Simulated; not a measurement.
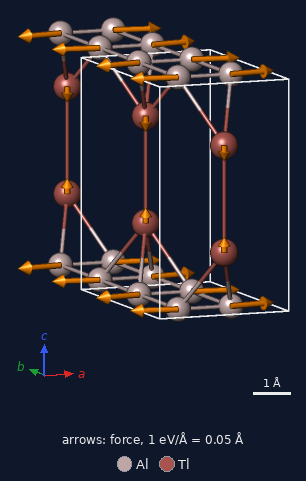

Starting geometry of crystalline Al₂Tl (built on the random type) (coarse preliminary run) with the computed forces as orange arrows. A ball-and-stick model of the cell of the calculation, repeated 1 × 2 × 1 with one cell outlined, seen slightly off an axis.

Case: random cell with space group Pmmm (No. 47).

Level of theory: DFT PBE, scalar-relativistic, plane waves, PAW. Set-up: plane-wave cutoff 420 eV; k-point mesh 4 × 4 × 4; occupations gaussian; smearing width 0.1 eV; no spin polarisation; cell and atoms relaxed; force threshold 0.04 eV/Å; at most 70 steps.

**Is this structure relaxed? If not, where do the atoms go?**

It isn't relaxed: the largest force vector, on Al atoms, is 27.60 eV/Å. The atoms end up moving mostly along the starting forces (cosine between the two patterns 0.93). The largest moves relative to the cell, 0.26 Å, are those of Al atoms. By element the largest moves are Al 0.26 Å, Tl 0.25 Å. The drawn cell changes as follows: a 3.839 → 5.335 Å (+39.0 %), b 5.808 → 5.466 Å (−5.9 %), c 6.484 → 7.655 Å (+18.1 %); the volume changes by +54.4 %. Some distances before and after: Al–Al 1.576 → 2.713 Å, Al–Tl 2.401 → 3.020 Å, Al–Al 2.262 → 2.623 Å, Al–Al 2.904 → 2.675 Å. Bond angles that change, for instance: Al–Tl–Al 74.4° → 55.1°, Al–Al–Tl 127.2° → 117.5°, Al–Al–Tl 70.8° → 63.3°. The space group stays Pmmm (No. 47). The energy falls by 3788 meV per atom in 13 accepted moves (15 points after the start). Largest force component: 27 eV/Å at the start, 0.018 eV/Å at the end. The pressure goes from 57.48 to 0.00 GPa. At 2 points the geometry stayed and the basis and grid were re-selected for the new cell (energy shift of 48.1 meV per atom at most each time).

Limits of the set-up: the k-point mesh may be coarse for a cell with partly filled bands.

Time and hardware: the PBE cell relaxation behind this (6 atoms in its input) needed 1.9 min on one thread of Arm Neoverse V2, with a peak memory of 0.46 GiB. Command: `dft run input.yaml --threads 1 --pin off --max-ram 2560MiB --backend cpu --events-out ev --progress --plain --runs-dir out`. The host was shared with other jobs. The program was a development build.
